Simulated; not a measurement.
**CaO: single-point calculation**

CaO (2 atoms in the cell), set up with DFT, r2SCAN, plane waves, PAW.

The structure was built on a prototype by a generator; it need not be a known phase.

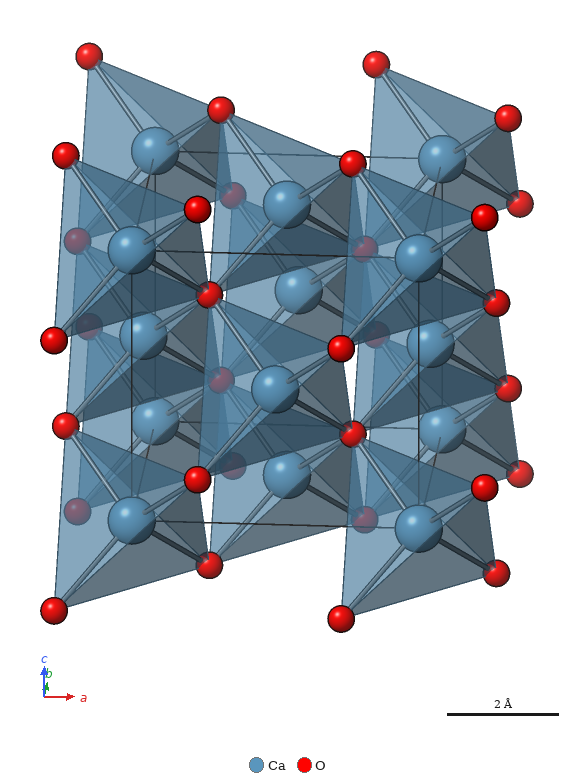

**Figure 1.** The input geometry (polyhedral view of the cell 4 times as large as that of the calculation, set on its symmetry axes, seen at an oblique angle; polyhedra are completed across the faces of the cell). An atom can appear more than once, as a periodic image.

### The input
```yaml
crystal:
  lattice:
    - [0.0, 2.6064387314, 2.6064387314]
    - [2.6064387314, 0.0, 2.6064387314]
    - [2.6064387314, 2.6064387314, 0.0]
  atoms:
    - { symbol: Ca, position: [0.0, 0.0, 0.0] }
    - { symbol: O, position: [0.25, 0.25, 0.25] }
basis:
  ecutwfc: 500
  ecutrho_ratio: 4
kpoints:
  mp_grid: { grid: [8, 8, 8] }
hamiltonian:
  xc: r2scan
scf:
  occupations: { method: gaussian, width: 0.05 }
  NELM: 400
  max_iter: 80
output:
  forces: true
  stress: true
```

Run on 2 threads of Arm Neoverse V2, 24 GiB of memory available, shared host.

Launch command:
```bash
dft run input.yaml --threads 2 --pin off --max-ram 2662MiB --backend cpu --events-out ev --progress --plain --runs-dir out
```

### Log
```
Error: YAML parse error: error: line 18 column 3: unknown field `NELM`, expected one of max_iter, algorithm, n_extra_bands, self_checks, convergence, lower_state_search, omitted_lower_state_checks, lower_solution_reach, mixing, occupations, eigensolver, initial_density, exx
  --> <input>:18:3
   |
16 | scf:
17 |   occupations: { method: gaussian, width: 0.05 }
18 |   NELM: 400
   |   ^ unknown field `NELM`, expected one of max_iter, algorithm, n_extra_bands, self_checks, convergence, lower_state_search, omitted_lower_state_checks, lower_solution_reach, mixing, occupations, eigensolver, initial_density, exx
19 |   max_iter: 80
20 | output:
   |
```

### What the run reported

```json
{"quantity": "outcome", "value": "refused by the program"}
{"quantity": "space group (tolerance 0.01 Å)", "value": "F-43m (216)"}
```

### What went wrong

The input was spoiled on purpose: a keyword of another program (`scf.NELM`). The program refused the input: “YAML parse error: error: line 18 column 3: unknown field `NELM`, expected one of max_iter, algorithm, n_extra_bands, self_checks, convergence, lower_state_search, omitted_lower_state_checks, lower_solution_reach, mixing, occupations, eigensolver, initial_density, exx --> <input>:18:3 | 16 | scf: 17 | occupations: { …”

Time and hardware: the run behind this (2 atoms in its input) lasted 0.02 s of wall time on 2 threads of Arm Neoverse V2. The machine was shared, so the time is rough. The program was a development build.
